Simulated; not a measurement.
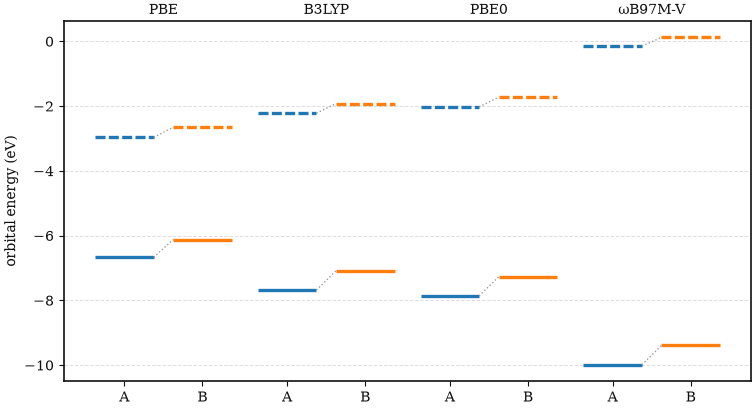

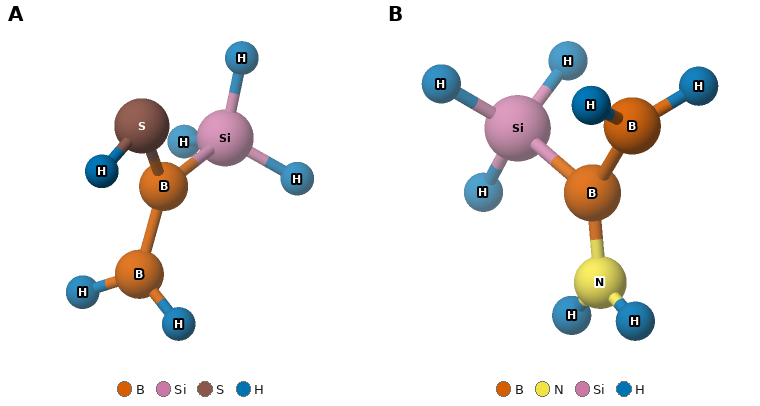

One change: A, B₂SiH₆S (SMILES BB([SiH3])S), becomes B, B₂SiNH₇ (SMILES BB(N)[SiH3]). SH on B is replaced by NH₂. HOMO (solid) and LUMO (dashed) computed in def2-TZVPP at PBE0-D4/def2-TZVP geometries, both minima by their frequencies, gas phase. Empty levels above zero depend strongly on the basis.

What does the change do to HOMO and LUMO?

PBE: the HOMO rises by 0.55 eV, the LUMO rises by 0.31 eV, and the separation goes from 3.70 to 3.47 eV. B3LYP: the HOMO rises by 0.59 eV, the LUMO rises by 0.30 eV, and the separation goes from 5.46 to 5.17 eV. PBE0: the HOMO rises by 0.59 eV, the LUMO rises by 0.30 eV, and the separation goes from 5.84 to 5.55 eV. ωB97M-V: the HOMO rises by 0.60 eV, the LUMO rises by 0.27 eV, and the separation goes from 9.84 to 9.51 eV.

Do the functionals agree on the effect?

They agree on the direction for both levels; the HOMO shift lies between 0.55 and 0.60 eV and the LUMO shift between 0.27 and 0.31 eV, while the separations themselves differ by up to 6.1 eV between functionals.
